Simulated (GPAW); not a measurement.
# Match the bands to the compounds

ZrS₂ and ZrSe₂ in single layers of one structure, both computed with LDA in GPAW. They differ in one element alone, S and Se, which stand in one column of the periodic table. Each panel has its zero at its own valence-band top.

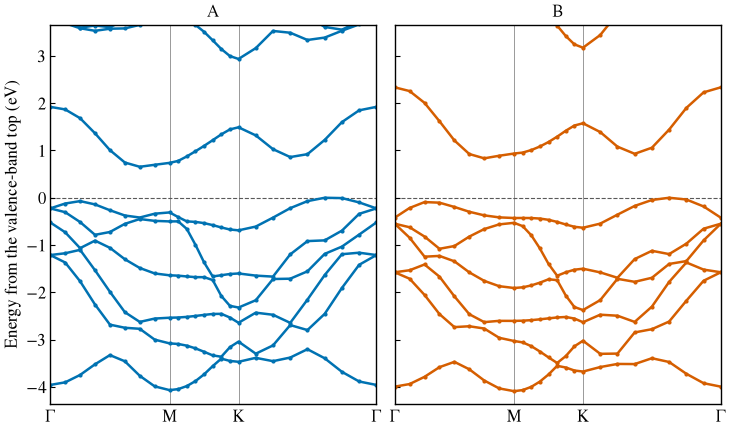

**Which panel shows which compound? The gap falls down the column in these runs.**

A is ZrSe₂ and B is ZrS₂.

```
compound  a (Å)  gap on the path (eV)      kind                                     valence top                               conduction bottom
    ZrS₂   3.49                  0.83  indirect  between Γ and K (about 38 % of the way from Γ)  between M and Γ (about 25 % of the way from M)
   ZrSe₂   3.61                  0.66  indirect  between Γ and K (about 37 % of the way from Γ)  between M and Γ (about 25 % of the way from M)
```

Both gaps are indirect on this path. Spin–orbit coupling is left out, which matters most for the heaviest of them.

Wall times in the study that this comes from, which may hold more runs than are used here (GPAW, LDA, 3 atoms, cutoff 450 eV), on shared hosts:

| run | formula | k-mesh | hardware | wall time |
| --- | --- | --- | --- | --- |
| SCF | ZrS2 | 12×12×1 | 8 MPI ranks of Arm Neoverse V1 | 7.8 s |
| bands | ZrS2 | – | 8 MPI ranks of Arm Neoverse V1 | 9.3 s |
| SCF | ZrSe2 | 12×12×1 | 8 MPI ranks of Intel Xeon 6975P-C (Granite Rapids) | 14 s |
| bands | ZrSe2 | – | 8 MPI ranks of Intel Xeon 6975P-C (Granite Rapids) | 14 s |

Each time is that of one step. Some steps read the files of earlier runs, which need not all be listed here.
